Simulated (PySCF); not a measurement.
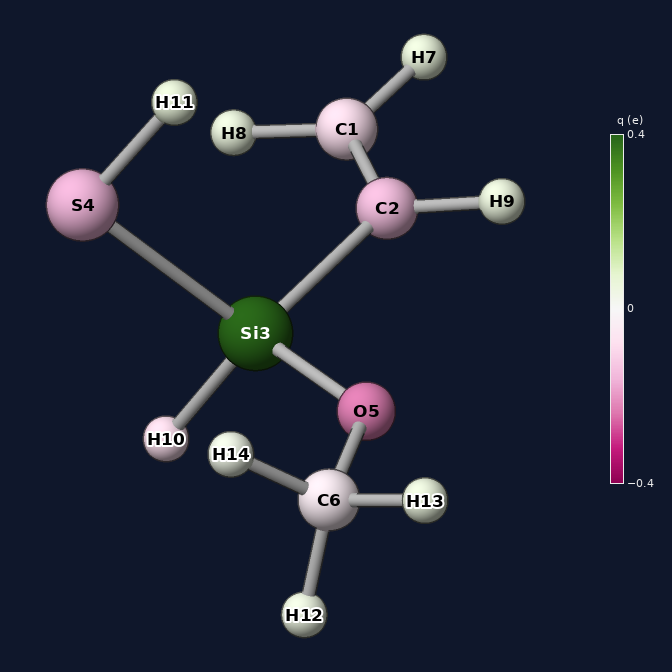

Atoms are coloured by their Hirshfeld charges. The computed structure is the end point of a GFN2-xTB optimisation. No frequency run is at hand to confirm it as a minimum. Level of theory: PBE0/pcSseg-1, gas phase (PySCF 2.14.0).

Give the Hirshfeld charges atom by atom.

| atom | value (e) |
| --- | --- |
| C1 | −0.08 |
| C2 | −0.14 |
| Si3 | 0.39 |
| S4 | −0.16 |
| O5 | −0.23 |
| C6 | −0.04 |
| H7 | 0.05 |
| H8 | 0.05 |
| H9 | 0.05 |
| H10 | −0.08 |
| H11 | 0.05 |
| H12 | 0.04 |
| H13 | 0.05 |
| H14 | 0.03 |

The geometry is semi-empirical. Around Si such bond lengths and angles can be off by a tenth of an ångström or more and by several degrees, and values that hang on the shape move with them.

Timing: the PBE0/pcSseg-1 NMR shielding run behind this (14 atoms in its input) took 62 s on one thread of Intel Xeon at 2.5 GHz, with a peak memory of 0.72 GiB. The host was shared with other jobs, which can slow a run.
